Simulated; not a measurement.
## Single-point calculation of CmAs

CmAs (Fm-3m, 2 atoms in the cell), set up with DFT, PBE, plane waves, PAW, spin-orbit coupling.

The structure was built on a prototype by a generator; it need not be a known phase.

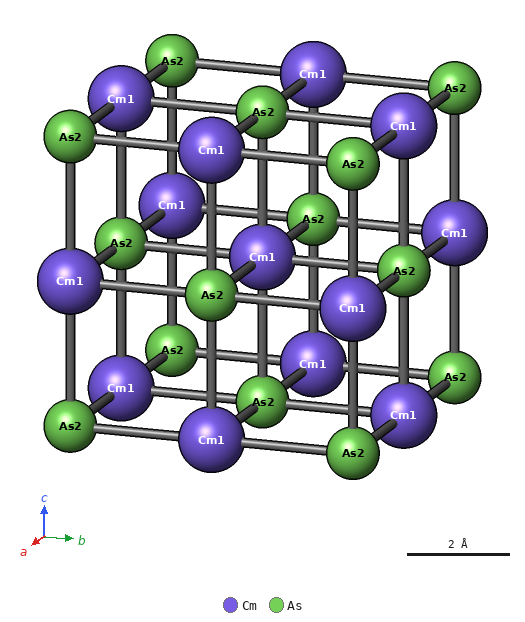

The input geometry (ball-and-stick view of the cell 4 times as large as that of the calculation, set on its symmetry axes, seen slightly off an axis; atoms are numbered from 1 in the order of the input). Near neighbours in the crystal (not all of them lie inside the picture): Cm has 6 As at 2.95 Å; As has 6 Cm at 2.95 Å.

## Input
```yaml
crystal:
  lattice:
    - [0.0, 2.9461277357, 2.9461277357]
    - [2.9461277357, 0.0, 2.9461277357]
    - [2.9461277357, 2.9461277357, 0.0]
  atoms:
    - { symbol: Xx, position: [0.5, 0.5, 0.5], spin: 7.0, spin_axis: [0.0, 0.0, 1.0] }
    - { symbol: As, position: [0.0, 0.0, 0.0] }
basis:
  ecutwfc: 420
  ecutrho_ratio: 4
kpoints:
  mp_grid: { grid: [10, 10, 10] }
hamiltonian:
  xc: pbe
scf:
  occupations: { method: gaussian, width: 0.05 }
  max_iter: 60
output:
  forces: true
  stress: true
magnetization:
  noncollinear: true
  spin_orbit: true
```

Machine: 4 threads of Arm Neoverse V1, 24 GiB of memory available, shared host.

Run as:
```bash
dft run input.yaml --threads 4 --pin off --max-ram 8192MiB --backend cpu --events-out ev --progress --plain --runs-dir out
```

## The program's output
```
Error: YAML parse error: error: line 7 column 17: `Xx` is not an element symbol (H … Og, case-exact)
 --> <input>:7:17
  |
5 |     - [2.9461277357, 2.9461277357, 0.0]
6 |   atoms:
7 |     - { symbol: Xx, position: [0.5, 0.5, 0.5], spin: 7.0, spin_axis: [0.0, 0.0, 1…
  |                 ^ `Xx` is not an element symbol (H … Og, case-exact)
8 |     - { symbol: As, position: [0.0, 0.0, 0.0] }
9 | basis:
  |
```

## What the run reported

```tsv
quantity	value
outcome	refused by the program
space group (tolerance 0.01 Å)	Fm-3m (225)
```

## Diagnosis

A setting was made wrong on purpose: an unknown element (`crystal.atoms[0].symbol`). The program refused the input: “YAML parse error: error: line 7 column 17: `Xx` is not an element symbol (H … Og, case-exact) --> <input>:7:17 | 5 | - [2.9461277357, 2.9461277357, 0.0] 6 | atoms: 7 | - { symbol: Xx, position: [0.5, 0.5, 0.5], spin: 7.0, spin_axis: [0.0, 0.0, 1… | ^ `Xx` is not an element symbol (H … Og, case-exact) 8 | - { symbol: …”

The run behind this (2 atoms in its input) lasted 0.02 s of wall time on 4 threads of Arm Neoverse V1. The machine was shared, and the program was a development build.
